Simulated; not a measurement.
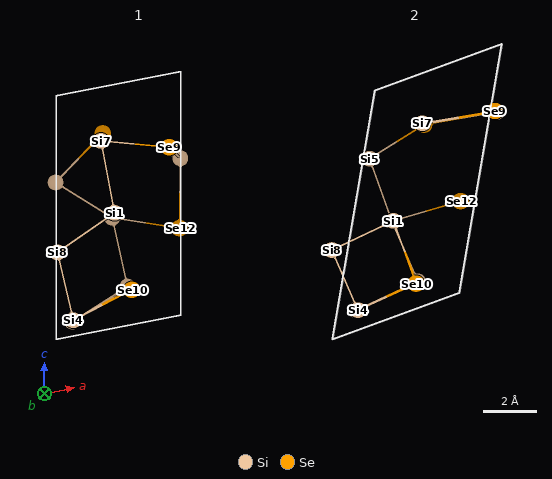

Two geometries of crystalline Si2Se (a generated structure, set up in P1) (coarse preliminary run), drawn at one scale. One is the start of a relaxation, the other its converged end. Style: ball-and-stick. Shown: the cell of the calculation, along the b axis.

All numbers below come from DFT PBE, scalar-relativistic, plane waves, PAW. Set-up: plane-wave cutoff 420 eV; k-point mesh 4 × 4 × 2; occupations gaussian; smearing width 0.1 eV; no spin polarisation; cell and atoms relaxed; force threshold 0.04 eV/Å; at most 70 steps.

### Which geometry has the lower energy?

Structure 2 is the relaxed one. Over 16 accepted moves (21 points after the start) the energy falls by 1.422 eV per cell of the calculation. The largest force component goes from 0.54 to 0.03 eV/Å. Pressure: 0.33 GPa at the start and −0.23 GPa at the end. The line search rejected the trial steps at points 9, 14, 16 of the run, counted from 0. The SCF was repeated twice at an unchanged geometry on a basis and grid sized afresh for the cell, which shifted the energy by 17.7 meV per cell of the calculation at most. A Si atom moves most relative to the cell: 1.06 Å along [−2 0 −1]. By element the largest moves are Si 1.06 Å, Se 0.84 Å. Cell: a 4.853 → 5.160 Å (+6.3 %), b 5.184 → 5.334 Å (+2.9 %), c 9.299 → 9.638 Å (+3.6 %), β 79.0° → 60.2°, γ 90.0° → 89.4°. Volume +0.2 %. Some distances before and after: Se–Se 4.656 → 3.236 Å, Si–Si 2.796 → 3.889 Å, Se–Si 2.670 → 3.668 Å, Se–Se 4.114 → 3.229 Å. Among the angles between lasting bonds that change: Si–Si–Se 157.0° → 93.5°, Si–Si–Si 134.3° → 173.8°, Si–Si–Si 132.6° → 166.0°. The space group stays P1 (No. 1). The run took 4.6 min on 1 thread of Intel(R) Xeon(R) 6975P-C (Granite Rapids), with other jobs on the host, peak memory 0.6 GiB.
